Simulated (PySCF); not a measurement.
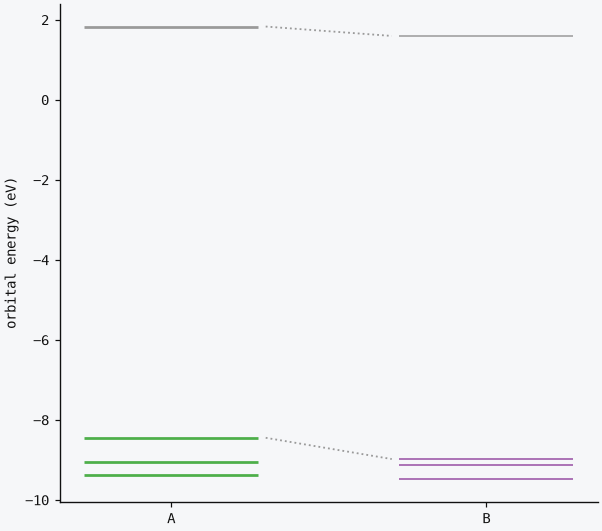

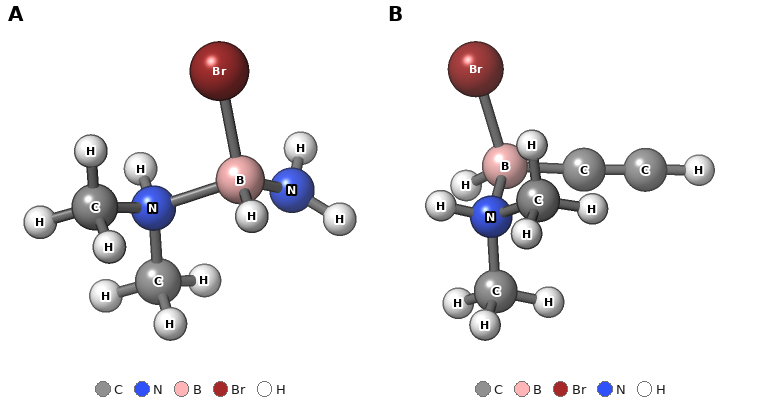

Related molecules: A is C₂H₁₀BBrN₂, SMILES C[NH+](C)[B@@H-](N)Br; B is C₄H₉BBrN, SMILES C#C[B@H-](Br)[NH+](C)C. Frontier orbital energies, ωB97X-D/def2-SVPD, PySCF 2.14.0, at a GFN2-xTB geometry (no frequency check); drawn are at most three filled levels and, in grey, the LUMO with any level within 0.03 eV of it; dotted lines join the HOMOs and the LUMOs.

Question: What does the change do to the frontier levels?

Answer: From A to B the HOMO falls by 0.53 eV and the LUMO falls by 0.23 eV, so the separation goes from 10.28 to 10.57 eV.

Caveats, for all or some of the runs: empty levels above zero depend strongly on the basis; one conformer of a flexible molecule; spin-orbit coupling is left out, and with Br it can shift these levels and split any degenerate set; the tight-binding geometry is rougher than a DFT one and adds to the error.

Time and hardware: of two timed runs behind this (TDDFT wB97X-D/def2-SVPD; inputs of 16 atoms), the shorter needed 54 s of wall time and the longer 72 s, on one thread of Arm Neoverse V2. The hosts were shared with other jobs.
